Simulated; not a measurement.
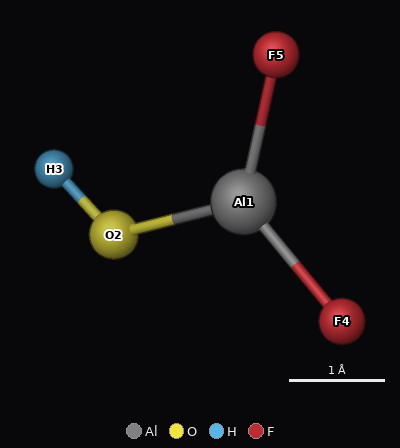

*The starting structure (ball-and-stick view, seen at a tilt; atoms are numbered from 1 in the order of the input). Sticks mark near contacts.*

Bond lengths as drawn: Al–F 1.68 to 1.69 Å, Al–O 1.72 Å and H–O 0.97 Å.

# Molecular dynamics of AlHOF$_{2}$ (part 1 of 3)

System: AlHOF$_{2}$.
Method: RKS revPBE-D4/def2-SVPD.

It belongs to a series of runs on one base structure; here: dynamics from the start. Figures and captions count atoms from 1; the log counts them from 0 in places.

## Input
```yaml
crystal:
  periodic: [false, false, false]
  atoms:
    - { symbol: Al, position_ang: [-0.028815, -0.028868, -0.0034] }
    - { symbol: O, position_ang: [-0.028605, -0.122553, 1.709485] }
    - { symbol: H, position_ang: [-0.85228, -0.166985, 2.217952] }
    - { symbol: F, position_ang: [1.447454, 0.052869, -0.802462] }
    - { symbol: F, position_ang: [-1.447254, -0.015863, -0.914475] }
basis:
  gaussian: { orbitals: def2-SVPD }
hamiltonian:
  xc: revpbe
  dispersion: d4
md:
  timestep: 0.25
  n_steps: 150
  ensemble: nve
  temperature: 500.0
  initial_velocities: maxwell_boltzmann
  seed: 40648
```

Machine: 1 thread of Arm Neoverse V1, 24 GiB of memory available, shared host.

Launched with:
```bash
dft run input.yaml --threads 1 --pin off --max-ram 2048MiB --backend cpu --events-out ev --progress --plain --runs-dir out
```

## The program's output
```
Engine: dft, aarch64-unknown-linux-gnu
Functional definition: revPBE
  parameter kappa = 1.245
  parameter beta = 0.06672455060314922
  exchange = pbe_x(kappa = kappa, mu = beta*pi^2/3)
  correlation = pbe_c(beta = beta)
848 factors; their error is unknown
mean field evaluation 1: about -14077.0298 eV, gradient 8.1e1 eV
mean field evaluation 2: about -14010.3281 eV, gradient 1.9e2 eV
mean field evaluation 4: about -14087.4407 eV, gradient 2.3e1 eV
mean field evaluation 8: about -14088.2188 eV, gradient 1.2e-1 eV
mean field evaluation 16: about -14088.2188 eV, gradient 1.1e-5 eV
mean field -14088.21878980 eV, -517.7324911873 hartree, gradient 1.1e-5 eV, S^2 0.000000; 0 other end points of the search recorded, 0 dependent functions left out
the calculation of the forces begins
reference -14088.21884501 eV, -517.7324932162 hartree; 20, 20 occupied and 81, 81 virtual orbitals, 848 factors
md step     0: t =     0.00 fs  T =   500.0 K  F+E_penalty+E_count = -14088.41973142 eV  E_kin = 0.193890 eV  conserved = -14088.22584143 eV  (26 SCF iters)
these checks for a lower state are left out or cut short: starts, cluster_reference, orbital_swaps, neighbouring_geometries, increment
848 factors; their error is unknown
mean field -14088.21800652 eV, -517.7324624026 hartree, gradient 4.7e-6 eV, S^2 0.000000; 0 other end points of the search recorded, 0 dependent functions left out
the calculation of the forces begins
reference -14088.21806175 eV, -517.7324644321 hartree; 20, 20 occupied and 81, 81 virtual orbitals, 848 factors
md step     1: t =     0.25 fs  T =   498.0 K  F+E_penalty+E_count = -14088.41896660 eV  E_kin = 0.193132 eV  conserved = -14088.22583473 eV  (30 SCF iters)
[... from here on the SCF iterations and repeated set-up lines of each step are left out, up to the last step ...]
md step     2: t =     0.50 fs  T =   493.2 K  F+E_penalty+E_count = -14088.41706240 eV  E_kin = 0.191242 eV  conserved = -14088.22582064 eV  (30 SCF iters)
md step     3: t =     0.75 fs  T =   485.9 K  F+E_penalty+E_count = -14088.41423243 eV  E_kin = 0.188432 eV  conserved = -14088.22580077 eV  (30 SCF iters)
md step     4: t =     1.00 fs  T =   477.1 K  F+E_penalty+E_count = -14088.41078100 eV  E_kin = 0.185003 eV  conserved = -14088.22577779 eV  (30 SCF iters)
md step     5: t =     1.25 fs  T =   467.6 K  F+E_penalty+E_count = -14088.40706163 eV  E_kin = 0.181307 eV  conserved = -14088.22575507 eV  (30 SCF iters)
md step     6: t =     1.50 fs  T =   458.2 K  F+E_penalty+E_count = -14088.40342454 eV  E_kin = 0.177688 eV  conserved = -14088.22573615 eV  (30 SCF iters)
md step     7: t =     1.75 fs  T =   449.8 K  F+E_penalty+E_count = -14088.40016192 eV  E_kin = 0.174438 eV  conserved = -14088.22572406 eV  (30 SCF iters)
md step     8: t =     2.00 fs  T =   442.9 K  F+E_penalty+E_count = -14088.39746113 eV  E_kin = 0.171740 eV  conserved = -14088.22572071 eV  (30 SCF iters)
md step     9: t =     2.25 fs  T =   437.5 K  F+E_penalty+E_count = -14088.39537527 eV  E_kin = 0.169649 eV  conserved = -14088.22572645 eV  (29 SCF iters)
md step    10: t =     2.50 fs  T =   433.4 K  F+E_penalty+E_count = -14088.39381730 eV  E_kin = 0.168077 eV  conserved = -14088.22574006 eV  (29 SCF iters)
md step    11: t =     2.75 fs  T =   430.2 K  F+E_penalty+E_count = -14088.39257870 eV  E_kin = 0.166820 eV  conserved = -14088.22575899 eV  (29 SCF iters)
md step    12: t =     3.00 fs  T =   427.0 K  F+E_penalty+E_count = -14088.39136848 eV  E_kin = 0.165589 eV  conserved = -14088.22577992 eV  (29 SCF iters)
md step    13: t =     3.25 fs  T =   423.1 K  F+E_penalty+E_count = -14088.38986411 eV  E_kin = 0.164065 eV  conserved = -14088.22579943 eV  (29 SCF iters)
md step    14: t =     3.50 fs  T =   417.6 K  F+E_penalty+E_count = -14088.38776444 eV  E_kin = 0.161950 eV  conserved = -14088.22581461 eV  (29 SCF iters)
md step    15: t =     3.75 fs  T =   410.1 K  F+E_penalty+E_count = -14088.38483513 eV  E_kin = 0.159012 eV  conserved = -14088.22582347 eV  (29 SCF iters)
md step    16: t =     4.00 fs  T =   400.0 K  F+E_penalty+E_count = -14088.38094015 eV  E_kin = 0.155115 eV  conserved = -14088.22582511 eV  (29 SCF iters)
md step    17: t =     4.25 fs  T =   387.4 K  F+E_penalty+E_count = -14088.37605630 eV  E_kin = 0.150237 eV  conserved = -14088.22581972 eV  (27 SCF iters)
md step    18: t =     4.50 fs  T =   372.5 K  F+E_penalty+E_count = -14088.37027097 eV  E_kin = 0.144463 eV  conserved = -14088.22580830 eV  (29 SCF iters)
md step    19: t =     4.75 fs  T =   355.8 K  F+E_penalty+E_count = -14088.36376654 eV  E_kin = 0.137974 eV  conserved = -14088.22579253 eV  (29 SCF iters)
md step    20: t =     5.00 fs  T =   337.9 K  F+E_penalty+E_count = -14088.35679494 eV  E_kin = 0.131021 eV  conserved = -14088.22577432 eV  (30 SCF iters)
md step    21: t =     5.25 fs  T =   319.5 K  F+E_penalty+E_count = -14088.34964761 eV  E_kin = 0.123892 eV  conserved = -14088.22575562 eV  (30 SCF iters)
md step    22: t =     5.50 fs  T =   301.4 K  F+E_penalty+E_count = -14088.34262439 eV  E_kin = 0.116886 eV  conserved = -14088.22573821 eV  (30 SCF iters)
md step    23: t =     5.75 fs  T =   284.4 K  F+E_penalty+E_count = -14088.33600459 eV  E_kin = 0.110281 eV  conserved = -14088.22572352 eV  (30 SCF iters)
md step    24: t =     6.00 fs  T =   269.0 K  F+E_penalty+E_count = -14088.33002289 eV  E_kin = 0.104310 eV  conserved = -14088.22571291 eV  (30 SCF iters)
md step    25: t =     6.25 fs  T =   255.7 K  F+E_penalty+E_count = -14088.32484983 eV  E_kin = 0.099143 eV  conserved = -14088.22570705 eV  (29 SCF iters)
md step    26: t =     6.50 fs  T =   244.7 K  F+E_penalty+E_count = -14088.32057969 eV  E_kin = 0.094873 eV  conserved = -14088.22570631 eV  (31 SCF iters)
md step    27: t =     6.75 fs  T =   236.0 K  F+E_penalty+E_count = -14088.31722445 eV  E_kin = 0.091514 eV  conserved = -14088.22571065 eV  (31 SCF iters)
md step    28: t =     7.00 fs  T =   229.5 K  F+E_penalty+E_count = -14088.31471445 eV  E_kin = 0.088995 eV  conserved = -14088.22571963 eV  (30 SCF iters)
md step    29: t =     7.25 fs  T =   224.8 K  F+E_penalty+E_count = -14088.31290578 eV  E_kin = 0.087173 eV  conserved = -14088.22573254 eV  (30 SCF iters)
md step    30: t =     7.50 fs  T =   221.4 K  F+E_penalty+E_count = -14088.31159335 eV  E_kin = 0.085845 eV  conserved = -14088.22574798 eV  (30 SCF iters)
md step    31: t =     7.75 fs  T =   218.6 K  F+E_penalty+E_count = -14088.31053113 eV  E_kin = 0.084767 eV  conserved = -14088.22576454 eV  (31 SCF iters)
md step    32: t =     8.00 fs  T =   215.8 K  F+E_penalty+E_count = -14088.30945600 eV  E_kin = 0.083676 eV  conserved = -14088.22578014 eV  (31 SCF iters)
md step    33: t =     8.25 fs  T =   212.3 K  F+E_penalty+E_count = -14088.30811759 eV  E_kin = 0.082324 eV  conserved = -14088.22579354 eV  (31 SCF iters)
md step    34: t =     8.50 fs  T =   207.6 K  F+E_penalty+E_count = -14088.30630651 eV  E_kin = 0.080504 eV  conserved = -14088.22580259 eV  (31 SCF iters)
md step    35: t =     8.75 fs  T =   201.3 K  F+E_penalty+E_count = -14088.30388451 eV  E_kin = 0.078079 eV  conserved = -14088.22580575 eV  (27 SCF iters)
md step    36: t =     9.00 fs  T =   193.4 K  F+E_penalty+E_count = -14088.30080803 eV  E_kin = 0.075006 eV  conserved = -14088.22580205 eV  (31 SCF iters)
md step    37: t =     9.25 fs  T =   184.0 K  F+E_penalty+E_count = -14088.29714299 eV  E_kin = 0.071352 eV  conserved = -14088.22579131 eV  (31 SCF iters)
md step    38: t =     9.50 fs  T =   173.5 K  F+E_penalty+E_count = -14088.29306652 eV  E_kin = 0.067292 eV  conserved = -14088.22577436 eV  (31 SCF iters)
md step    39: t =     9.75 fs  T =   162.7 K  F+E_penalty+E_count = -14088.28885303 eV  E_kin = 0.063100 eV  conserved = -14088.22575306 eV  (31 SCF iters)
md step    40: t =    10.00 fs  T =   152.4 K  F+E_penalty+E_count = -14088.28484413 eV  E_kin = 0.059114 eV  conserved = -14088.22573016 eV  (31 SCF iters)
md step    41: t =    10.25 fs  T =   143.6 K  F+E_penalty+E_count = -14088.28140497 eV  E_kin = 0.055696 eV  conserved = -14088.22570893 eV  (31 SCF iters)
md step    42: t =    10.50 fs  T =   137.1 K  F+E_penalty+E_count = -14088.27887295 eV  E_kin = 0.053180 eV  conserved = -14088.22569259 eV  (23 SCF iters)
md step    43: t =    10.75 fs  T =   133.6 K  F+E_penalty+E_count = -14088.27750734 eV  E_kin = 0.051823 eV  conserved = -14088.22568408 eV  (22 SCF iters)
md step    44: t =    11.00 fs  T =   133.5 K  F+E_penalty+E_count = -14088.27744731 eV  E_kin = 0.051763 eV  conserved = -14088.22568421 eV  (19 SCF iters)
md step    45: t =    11.25 fs  T =   136.7 K  F+E_penalty+E_count = -14088.27869117 eV  E_kin = 0.052998 eV  conserved = -14088.22569330 eV  (22 SCF iters)
md step    46: t =    11.50 fs  T =   142.8 K  F+E_penalty+E_count = -14088.28109497 eV  E_kin = 0.055385 eV  conserved = -14088.22570991 eV  (23 SCF iters)
md step    47: t =    11.75 fs  T =   151.3 K  F+E_penalty+E_count = -14088.28439541 eV  E_kin = 0.058664 eV  conserved = -14088.22573142 eV  (23 SCF iters)
md step    48: t =    12.00 fs  T =   161.2 K  F+E_penalty+E_count = -14088.28825043 eV  E_kin = 0.062496 eV  conserved = -14088.22575464 eV  (24 SCF iters)
md step    49: t =    12.25 fs  T =   171.5 K  F+E_penalty+E_count = -14088.29228960 eV  E_kin = 0.066513 eV  conserved = -14088.22577625 eV  (31 SCF iters)
md step    50: t =    12.50 fs  T =   181.5 K  F+E_penalty+E_count = -14088.29616553 eV  E_kin = 0.070372 eV  conserved = -14088.22579355 eV  (31 SCF iters)
md step    51: t =    12.75 fs  T =   190.3 K  F+E_penalty+E_count = -14088.29959726 eV  E_kin = 0.073793 eV  conserved = -14088.22580468 eV  (31 SCF iters)
md step    52: t =    13.00 fs  T =   197.5 K  F+E_penalty+E_count = -14088.30240035 eV  E_kin = 0.076592 eV  conserved = -14088.22580881 eV  (31 SCF iters)
md step    53: t =    13.25 fs  T =   202.9 K  F+E_penalty+E_count = -14088.30450090 eV  E_kin = 0.078695 eV  conserved = -14088.22580610 eV  (31 SCF iters)
md step    54: t =    13.50 fs  T =   206.7 K  F+E_penalty+E_count = -14088.30593390 eV  E_kin = 0.080136 eV  conserved = -14088.22579752 eV  (30 SCF iters)
md step    55: t =    13.75 fs  T =   209.0 K  F+E_penalty+E_count = -14088.30682866 eV  E_kin = 0.081044 eV  conserved = -14088.22578460 eV  (27 SCF iters)
md step    56: t =    14.00 fs  T =   210.5 K  F+E_penalty+E_count = -14088.30738521 eV  E_kin = 0.081616 eV  conserved = -14088.22576915 eV  (30 SCF iters)
md step    57: t =    14.25 fs  T =   211.7 K  F+E_penalty+E_count = -14088.30784569 eV  E_kin = 0.082093 eV  conserved = -14088.22575304 eV  (30 SCF iters)
md step    58: t =    14.50 fs  T =   213.3 K  F+E_penalty+E_count = -14088.30846463 eV  E_kin = 0.082727 eV  conserved = -14088.22573800 eV  (31 SCF iters)
md step    59: t =    14.75 fs  T =   216.0 K  F+E_penalty+E_count = -14088.30948070 eV  E_kin = 0.083755 eV  conserved = -14088.22572542 eV  (31 SCF iters)
md step    60: t =    15.00 fs  T =   220.2 K  F+E_penalty+E_count = -14088.31109288 eV  E_kin = 0.085376 eV  conserved = -14088.22571669 eV  (31 SCF iters)
md step    61: t =    15.25 fs  T =   226.2 K  F+E_penalty+E_count = -14088.31344057 eV  E_kin = 0.087728 eV  conserved = -14088.22571250 eV  (31 SCF iters)
md step    62: t =    15.50 fs  T =   234.4 K  F+E_penalty+E_count = -14088.31659081 eV  E_kin = 0.090878 eV  conserved = -14088.22571327 eV  (31 SCF iters)
md step    63: t =    15.75 fs  T =   244.5 K  F+E_penalty+E_count = -14088.32053104 eV  E_kin = 0.094812 eV  conserved = -14088.22571904 eV  (31 SCF iters)
md step    64: t =    16.00 fs  T =   256.4 K  F+E_penalty+E_count = -14088.32516860 eV  E_kin = 0.099439 eV  conserved = -14088.22572943 eV  (31 SCF iters)
md step    65: t =    16.25 fs  T =   269.7 K  F+E_penalty+E_count = -14088.33033679 eV  E_kin = 0.104593 eV  conserved = -14088.22574380 eV  (30 SCF iters)
md step    66: t =    16.50 fs  T =   283.8 K  F+E_penalty+E_count = -14088.33580684 eV  E_kin = 0.110046 eV  conserved = -14088.22576078 eV  (30 SCF iters)
md step    67: t =    16.75 fs  T =   297.9 K  F+E_penalty+E_count = -14088.34130718 eV  E_kin = 0.115528 eV  conserved = -14088.22577899 eV  (30 SCF iters)
md step    68: t =    17.00 fs  T =   311.4 K  F+E_penalty+E_count = -14088.34654715 eV  E_kin = 0.120750 eV  conserved = -14088.22579665 eV  (30 SCF iters)
md step    69: t =    17.25 fs  T =   323.5 K  F+E_penalty+E_count = -14088.35124544 eV  E_kin = 0.125434 eV  conserved = -14088.22581186 eV  (30 SCF iters)
md step    70: t =    17.50 fs  T =   333.5 K  F+E_penalty+E_count = -14088.35516055 eV  E_kin = 0.129338 eV  conserved = -14088.22582274 eV  (30 SCF iters)
md step    71: t =    17.75 fs  T =   341.2 K  F+E_penalty+E_count = -14088.35812030 eV  E_kin = 0.132293 eV  conserved = -14088.22582768 eV  (30 SCF iters)
md step    72: t =    18.00 fs  T =   346.1 K  F+E_penalty+E_count = -14088.36004658 eV  E_kin = 0.134221 eV  conserved = -14088.22582566 eV  (29 SCF iters)
md step    73: t =    18.25 fs  T =   348.5 K  F+E_penalty+E_count = -14088.36097078 eV  E_kin = 0.135154 eV  conserved = -14088.22581649 eV  (27 SCF iters)
md step    74: t =    18.50 fs  T =   348.7 K  F+E_penalty+E_count = -14088.36103598 eV  E_kin = 0.135235 eV  conserved = -14088.22580106 eV  (30 SCF iters)
md step    75: t =    18.75 fs  T =   347.4 K  F+E_penalty+E_count = -14088.36048273 eV  E_kin = 0.134701 eV  conserved = -14088.22578131 eV  (30 SCF iters)
md step    76: t =    19.00 fs  T =   345.2 K  F+E_penalty+E_count = -14088.35961830 eV  E_kin = 0.133858 eV  conserved = -14088.22576006 eV  (30 SCF iters)
md step    77: t =    19.25 fs  T =   343.1 K  F+E_penalty+E_count = -14088.35877220 eV  E_kin = 0.133032 eV  conserved = -14088.22574069 eV  (30 SCF iters)
md step    78: t =    19.50 fs  T =   341.7 K  F+E_penalty+E_count = -14088.35824414 eV  E_kin = 0.132518 eV  conserved = -14088.22572644 eV  (30 SCF iters)
md step    79: t =    19.75 fs  T =   341.8 K  F+E_penalty+E_count = -14088.35825373 eV  E_kin = 0.132534 eV  conserved = -14088.22571987 eV  (30 SCF iters)
md step    80: t =    20.00 fs  T =   343.4 K  F+E_penalty+E_count = -14088.35890162 eV  E_kin = 0.133179 eV  conserved = -14088.22572223 eV  (30 SCF iters)
md step    81: t =    20.25 fs  T =   346.6 K  F+E_penalty+E_count = -14088.36015024 eV  E_kin = 0.134417 eV  conserved = -14088.22573323 eV  (30 SCF iters)
md step    82: t =    20.50 fs  T =   350.9 K  F+E_penalty+E_count = -14088.36182862 eV  E_kin = 0.136078 eV  conserved = -14088.22575107 eV  (30 SCF iters)
md step    83: t =    20.75 fs  T =   355.6 K  F+E_penalty+E_count = -14088.36366028 eV  E_kin = 0.137887 eV  conserved = -14088.22577282 eV  (30 SCF iters)
md step    84: t =    21.00 fs  T =   359.8 K  F+E_penalty+E_count = -14088.36530856 eV  E_kin = 0.139514 eV  conserved = -14088.22579502 eV  (30 SCF iters)
md step    85: t =    21.25 fs  T =   362.6 K  F+E_penalty+E_count = -14088.36643014 eV  E_kin = 0.140616 eV  conserved = -14088.22581436 eV  (30 SCF iters)
md step    86: t =    21.50 fs  T =   363.3 K  F+E_penalty+E_count = -14088.36672692 eV  E_kin = 0.140899 eV  conserved = -14088.22582817 eV  (29 SCF iters)
md step    87: t =    21.75 fs  T =   361.4 K  F+E_penalty+E_count = -14088.36598751 eV  E_kin = 0.140153 eV  conserved = -14088.22583482 eV  (30 SCF iters)
md step    88: t =    22.00 fs  T =   356.6 K  F+E_penalty+E_count = -14088.36411304 eV  E_kin = 0.138279 eV  conserved = -14088.22583383 eV  (30 SCF iters)
md step    89: t =    22.25 fs  T =   348.9 K  F+E_penalty+E_count = -14088.36112525 eV  E_kin = 0.135300 eV  conserved = -14088.22582573 eV  (30 SCF iters)
md step    90: t =    22.50 fs  T =   338.7 K  F+E_penalty+E_count = -14088.35715832 eV  E_kin = 0.131346 eV  conserved = -14088.22581189 eV  (30 SCF iters)
```

Cost: the revPBE-D4/def2-SVPD dynamics run behind this (5 atoms in its input) took 5.9 min of wall time on one thread of Arm Neoverse V1. The machine was shared, and the program was a development build.
